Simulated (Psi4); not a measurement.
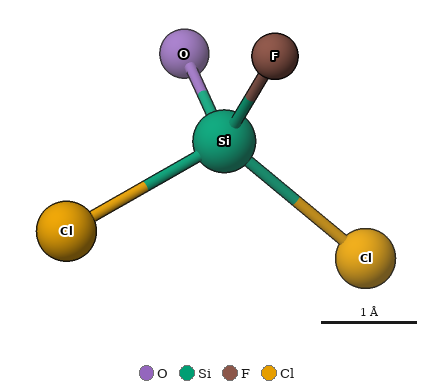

**Figure 1.** The structure (ball-and-stick view, seen at a tilt).

Frequency calculation, with input and output: SiCl2OF

The run: frequency calculation of SiCl2OF, multiplicity 2, SMILES [O][Si](F)(Cl)Cl. Method and program: HF/6-31+G*, UHF (Psi4 1.11).

The geometry was optimised with hf/6-31+G* (4 decimals).

### Output
```
gradient() will perform analytic gradient computation.

   => Loading Basis Set <=

    Name: 6-31+G*
    Role: ORBITAL
    Keyword: BASIS

         ---------------------------------------------------------
                                   SCF
                              UHF Reference
                        1 Threads,   1525 MiB Core
         ---------------------------------------------------------

  ==> Geometry <==

    Molecular point group: c1
    Full point group: C1

    Geometry (in Angstrom), charge = 0, multiplicity = 2:

       Center              X                  Y                   Z               Mass
    ------------   -----------------  -----------------  -----------------  -----------------
         O            1.304721315580    -1.232738239457     0.547435387717    15.994914619570
         SI           0.063121315580    -0.170738239457     0.277635387717    27.976926534650
         F           -0.848578684420    -0.026438239457     1.550735387717    18.998403162730
         CL          -1.064578684420    -0.913838239457    -1.217464612283    34.968852682000
         CL           0.878321315580     1.628661760543    -0.097564612283    34.968852682000

  Running in c1 symmetry.

  Rotational constants: A =      0.10631  B =      0.06421  C =      0.05658 [cm^-1]
  Rotational constants: A =   3187.17976  B =   1924.83538  C =   1696.33781 [MHz]
  Nuclear repulsion =  366.894853394389543

  Charge       = 0
  Multiplicity = 2
  Electrons    = 65
  Nalpha       = 33
  Nbeta        = 32

  ==> Algorithm <==

  SCF Algorithm Type is DF.
  DIIS enabled.
  MOM disabled.
  Fractional occupation disabled.
  Guess Type is SAD.
  Energy threshold   = 1.00e-08
  Density threshold  = 1.00e-08
  Integral threshold = 1.00e-12

  ==> Primary Basis <==

  Basis Set: 6-31+G*
    Blend: 6-31+G*
    Number of shells: 46
    Number of basis functions: 107
    Number of Cartesian functions: 107
    Spherical Harmonics?: false
    Max angular momentum: 2

   => Loading Basis Set <=

    Name: (6-31+G* AUX)
    Role: JKFIT
    Keyword: DF_BASIS_SCF

  ==> Integral Setup <==

  DFHelper Memory: AOs need 0.061 GiB; user supplied 1.118 GiB.
  SCF_SUBTYPE=INCORE selected. In-core MEM_DF algorithm will be used.
  Using in-core AOs.

  ==> MemDFJK: Density-Fitted J/K Matrices <==

    J tasked:                   Yes
    K tasked:                   Yes
    wK tasked:                   No
    Memory [MiB]:              1144
    Algorithm:                 Core
    Schwarz Cutoff:           1E-12
    Mask sparsity (%):       1.3451
    Fitting Condition:        1E-10

   => Auxiliary Basis Set <=

  Basis Set: (6-31+G* AUX)
    Blend: HEAVY-AUG-CC-PVDZ-JKFIT
    Number of shells: 176
    Number of basis functions: 652
    Number of Cartesian functions: 652
    Spherical Harmonics?: false
    Max angular momentum: 3

  Minimum eigenvalue in the overlap matrix is 6.7739145429E-04.
  Reciprocal condition number of the overlap matrix is 7.4162648993E-05.
    Using symmetric orthogonalization.

  ==> Pre-Iterations <==

  SCF Guess: Superposition of Atomic Densities via on-the-fly atomic UHF (no occupation information).

   -------------------------
    Irrep   Nso     Nmo
   -------------------------
     A        107     107
   -------------------------
    Total     107     107
   -------------------------

  ==> Iterations <==

                           Total Energy        Delta E     RMS |[F,P]|

   @DF-UHF iter SAD: -1381.55308431306821   -1.38155e+03   0.00000e+00
   @DF-UHF iter   1: -1381.94592537373182   -3.92841e-01   6.61800e-03 ADIIS/DIIS
   @DF-UHF iter   2: -1381.92861928803177    1.73061e-02   8.58988e-03 ADIIS/DIIS
   @DF-UHF iter   3: -1382.28434782578643   -3.55729e-01   1.77154e-03 ADIIS/DIIS
   @DF-UHF iter   4: -1382.33027796311717   -4.59301e-02   1.03152e-03 ADIIS/DIIS
   @DF-UHF iter   5: -1382.34792082715489   -1.76429e-02   3.68196e-04 ADIIS/DIIS
   @DF-UHF iter   6: -1382.35033589308955   -2.41507e-03   1.00608e-04 ADIIS/DIIS
   @DF-UHF iter   7: -1382.35047513972859   -1.39247e-04   7.56526e-05 DIIS
   @DF-UHF iter   8: -1382.35054035352664   -6.52138e-05   2.28241e-05 DIIS
   @DF-UHF iter   9: -1382.35054771314981   -7.35962e-06   6.80369e-06 DIIS
   @DF-UHF iter  10: -1382.35054836803579   -6.54886e-07   2.88091e-06 DIIS
   @DF-UHF iter  11: -1382.35054852597068   -1.57935e-07   9.16895e-07 DIIS
   @DF-UHF iter  12: -1382.35054854278405   -1.68134e-08   3.74215e-07 DIIS
   @DF-UHF iter  13: -1382.35054854607461   -3.29055e-09   2.09770e-07 DIIS
   @DF-UHF iter  14: -1382.35054854787495   -1.80034e-09   1.90732e-07 DIIS
   @DF-UHF iter  15: -1382.35054854976192   -1.88697e-09   1.82823e-07 DIIS
   @DF-UHF iter  16: -1382.35054855392968   -4.16776e-09   1.75569e-07 DIIS
   @DF-UHF iter  17: -1382.35054856051329   -6.58360e-09   1.67992e-07 DIIS
   @DF-UHF iter  18: -1382.35054856670922   -6.19593e-09   1.62507e-07 DIIS
   @DF-UHF iter  19: -1382.35054857336331   -6.65409e-09   1.56592e-07 DIIS
   @DF-UHF iter  20: -1382.35054858904232   -1.56790e-08   1.39271e-07 DIIS
   @DF-UHF iter  21: -1382.35054862663446   -3.75921e-08   7.60539e-08 DIIS
   @DF-UHF iter  22: -1382.35054863683740   -1.02029e-08   2.96780e-08 DIIS
   @DF-UHF iter  23: -1382.35054863751316   -6.75755e-10   1.15828e-08 DIIS
   @DF-UHF iter  24: -1382.35054863754613   -3.29692e-11   4.22753e-09 DIIS
  Energy and wave function converged.

  ==> Post-Iterations <==

   @Spin Contamination Metric:   6.226798938E-03
   @S^2 Expected:                7.500000000E-01
   @S^2 Observed:                7.562267989E-01
   @S   Expected:                5.000000000E-01
   @S   Observed:                5.000000000E-01

    Orbital Energies [Eh]
    ---------------------

    Alpha Occupied:

       1A   -104.861789     2A   -104.861571     3A    -68.947125
       4A    -26.350510     5A    -20.686888     6A    -10.597787
       7A    -10.597678     8A     -8.066927     9A     -8.066827
      10A     -8.064160    11A     -8.064056    12A     -8.063839
      13A     -8.063724    14A     -6.288208    15A     -4.396384
      16A     -4.396343    17A     -4.395681    18A     -1.644955
      19A     -1.423289    20A     -1.161088    21A     -1.137418
      22A     -0.807268    23A     -0.730257    24A     -0.722516
      25A     -0.703793    26A     -0.702807    27A     -0.625029
      28A     -0.604370    29A     -0.576919    30A     -0.531097
      31A     -0.517630    32A     -0.506808    33A     -0.496829

    Alpha Virtual:

      34A      0.051142    35A      0.074368    36A      0.081460
      37A      0.085751    38A      0.124404    39A      0.128305
      40A      0.148602    41A      0.150961    42A      0.153720
      43A      0.181499    44A      0.186795    45A      0.196014
      46A      0.199672    47A      0.211612    48A      0.226004
      49A      0.248347    50A      0.301217    51A      0.307685
      52A      0.314389    53A      0.357838    54A      0.389028
      55A      0.411286    56A      0.419881    57A      0.458251
      58A      0.478204    59A      0.538321    60A      0.562183
      61A      0.633923    62A      0.686588    63A      0.696938
      64A      0.727287    65A      0.744272    66A      0.799322
      67A      0.807010    68A      0.824771    69A      0.838630
      70A      0.899041    71A      0.921464    72A      0.957118
      73A      1.062384    74A      1.107518    75A      1.111109
      76A      1.128770    77A      1.130835    78A      1.152210
      79A      1.174153    80A      1.201600    81A      1.211074
      82A      1.287161    83A      1.417042    84A      1.453141
      85A      1.473758    86A      1.564770    87A      1.611787
      88A      1.707890    89A      1.865024    90A      1.881022
      91A      1.919370    92A      1.988955    93A      1.991057
      94A      2.070348    95A      2.096376    96A      2.111197
      97A      2.192158    98A      2.307206    99A      2.327976
     100A      2.454286   101A      2.915610   102A      3.209760
     103A      3.280134   104A      4.327676   105A      4.714214
     106A      4.731064   107A      6.104711

    Beta Occupied:

       1A   -104.861528     2A   -104.861300     3A    -68.947586
       4A    -26.350734     5A    -20.648680     6A    -10.597519
       7A    -10.597399     8A     -8.066378     9A     -8.066260
      10A     -8.063714    11A     -8.063593    12A     -8.063502
      13A     -8.063372    14A     -6.288935    15A     -4.396887
      16A     -4.396810    17A     -4.396736    18A     -1.645456
      19A     -1.269740    20A     -1.155192    21A     -1.135080
      22A     -0.803656    23A     -0.719949    24A     -0.719629
      25A     -0.683842    26A     -0.602021    27A     -0.584823
      28A     -0.566023    29A     -0.527473    30A     -0.508599
      31A     -0.508473    32A     -0.496780

    Beta Virtual:

      33A      0.004612    34A      0.051795    35A      0.082113
      36A      0.083291    37A      0.086393    38A      0.124714
      39A      0.128540    40A      0.149061    41A      0.151414
      42A      0.154300    43A      0.183711    44A      0.187792
      45A      0.196886    46A      0.200611    47A      0.219171
      48A      0.226565    49A      0.274209    50A      0.310030
      51A      0.318247    52A      0.361789    53A      0.364205
      54A      0.389522    55A      0.411476    56A      0.421441
      57A      0.458589    58A      0.478486    59A      0.544117
      60A      0.561785    61A      0.635440    62A      0.691270
      63A      0.711746    64A      0.728835    65A      0.744530
      66A      0.799979    67A      0.807953    68A      0.825674
      69A      0.839493    70A      0.899858    71A      0.922740
      72A      0.958881    73A      1.067767    74A      1.108583
      75A      1.112050    76A      1.130731    77A      1.132733
      78A      1.157991    79A      1.179236    80A      1.212761
      81A      1.215237    82A      1.289291    83A      1.474659
      84A      1.492852    85A      1.556781    86A      1.569730
      87A      1.612870    88A      1.734168    89A      1.868794
      90A      1.886332    91A      1.919837    92A      2.067325
      93A      2.075519    94A      2.095682    95A      2.105237
      96A      2.113066    97A      2.262768    98A      2.310118
      99A      2.331320   100A      2.459087   101A      2.947735
     102A      3.209626   103A      3.280912   104A      4.362817
     105A      4.714705   106A      4.731603   107A      6.104814

    Final Occupation by Irrep:
              A
    DOCC [    32 ]
    SOCC [     1 ]
    NA   [    33 ]
    NB   [    32 ]

  @DF-UHF Final Energy: -1382.35054863754613

   => Energetics <=

    Nuclear Repulsion Energy =            366.8948533943895427
    One-Electron Energy =               -2644.1715668432029815
    Two-Electron Energy =                 894.9261648112674266
    Total Energy =                      -1382.3505486375461260

  UHF NO Occupations:
  HONO-2 :   31  A 1.9992975
  HONO-1 :   32  A 1.9983908
  HONO-0 :   33  A 1.0000000
  LUNO+0 :   34  A 0.0016092
  LUNO+1 :   35  A 0.0007025
  LUNO+2 :   36  A 0.0005162
  LUNO+3 :   37  A 0.0002683

Computation Completed

Properties will be evaluated at   0.000000,   0.000000,   0.000000 [a0]

Properties computed using the SCF density matrix

 Multipole Moments:

 ------------------------------------------------------------------------------------
     Multipole            Electronic (a.u.)      Nuclear  (a.u.)        Total (a.u.)
 ------------------------------------------------------------------------------------

 L = 1.  Multiply by 2.5417464519 to convert [e a0] to [Debye]
 Dipole X            :         -1.0405343            0.9786618           -0.0618725
 Dipole Y            :          0.7678758           -0.6390781            0.1287978
 Dipole Z            :          0.0524816           -0.2503883           -0.1979067
 Magnitude           :                                                    0.2440986

 ------------------------------------------------------------------------------------

	total time  =          2 seconds =       0.03 minutes

         ------------------------------------------------------------
                                   SCF GRAD
         ------------------------------------------------------------

  ==> Geometry <==

    Molecular point group: c1
    Full point group: C1

    Geometry (in Angstrom), charge = 0, multiplicity = 2:

       Center              X                  Y                   Z               Mass
    ------------   -----------------  -----------------  -----------------  -----------------
         O            1.304721315580    -1.232738239457     0.547435387717    15.994914619570
         SI           0.063121315580    -0.170738239457     0.277635387717    27.976926534650
         F           -0.848578684420    -0.026438239457     1.550735387717    18.998403162730
         CL          -1.064578684420    -0.913838239457    -1.217464612283    34.968852682000
         CL           0.878321315580     1.628661760543    -0.097564612283    34.968852682000

  Nuclear repulsion =  366.894853394389486

  ==> Basis Set <==

  Basis Set: 6-31+G*
    Blend: 6-31+G*
    Number of shells: 46
    Number of basis functions: 107
    Number of Cartesian functions: 107
    Spherical Harmonics?: false
    Max angular momentum: 2

  ==> DFJKGrad: Density-Fitted SCF Gradients <==

    Gradient:                    1
    J tasked:                  Yes
    K tasked:                  Yes
    wK tasked:                  No
    Integrals threads:           1
    Memory [MiB]:             1144
    Schwarz Cutoff:          1E-12
    Fitting Condition:       1E-10

   => Auxiliary Basis Set <=

  Basis Set: (6-31+G* AUX)
    Blend: HEAVY-AUG-CC-PVDZ-JKFIT
    Number of shells: 176
    Number of basis functions: 652
    Number of Cartesian functions: 652
    Spherical Harmonics?: false
    Max angular momentum: 3

  -Total Gradient:
     Atom            X                  Y                   Z
    ------   -----------------  -----------------  -----------------
       1        0.000060032983     0.000216867434     0.000166791801
       2        0.000435484943     0.001112515205    -0.001058753096
       3        0.000426342249     0.000461886304    -0.000163915618
       4       -0.000240280560    -0.000289254265     0.000022204625
       5       -0.000681579612    -0.001502014683     0.001033672301

	total time  =          0 seconds =       0.00 minutes
```

### Standard output
```
---------------------
  #    meV     cm^-1
---------------------
  0    0.9i      7.5i
  1    0.8i      6.5i
  2    0.3i      2.1i
  3    0.0i      0.0i
  4    0.0       0.2
  5    0.1       0.6
  6   17.6     141.6
  7   21.7     175.1
  8   35.4     285.3
  9   38.2     308.0
 10   41.1     331.1
 11   66.8     539.2
 12   85.4     688.4
 13  113.1     912.5
 14  126.5    1020.6
---------------------
Zero-point energy: 0.273 eV
```

The run was set up as follows.

### Input (run_ase.py)
```python
import numpy as np
from ase.calculators.psi4 import Psi4
from ase.io import read
from ase.vibrations import Vibrations

a = read('cl2fosi.sdf')
calc = Psi4(atoms=a, method='scf', basis='6-31+G*', memory='1600MB', num_threads=1, charge=0, multiplicity=2, label='calc', reference='uhf')
a.calc = calc

vib = Vibrations(a, delta=0.02)
vib.run()
vib.summary()
```

### File cl2fosi.sdf
```

     RDKit          3D

  5  4  0  0  0  0  0  0  0  0999 V2000
    1.2658   -1.1314    0.3307 O   0  0  0  0  0  1  0  0  0  0  0  0
    0.0242   -0.0694    0.0609 Si  0  0  0  0  0  4  0  0  0  0  0  0
   -0.8875    0.0749    1.3340 F   0  0  0  0  0  0  0  0  0  0  0  0
   -1.1035   -0.8125   -1.4342 Cl  0  0  0  0  0  0  0  0  0  0  0  0
    0.8394    1.7300   -0.3343 Cl  0  0  0  0  0  0  0  0  0  0  0  0
  2  1  1  0
  3  2  1  0
  4  2  1  0
  5  2  1  0
M  RAD  1   1   2
M  END
$$$$
```

Launched with:
```bash
python run_ase.py
```

### Results in brief

- outcome: converged
- total energy: −1382.350568 hartree
- basis functions: 107
- ⟨S²⟩: 0.756
- dipole moment: 0.59 D
- hardware: 1 thread of Intel Xeon (Granite Rapids), 64 GiB of memory available, shared host
- wall time: 74 s
- peak memory: 0.39 GiB
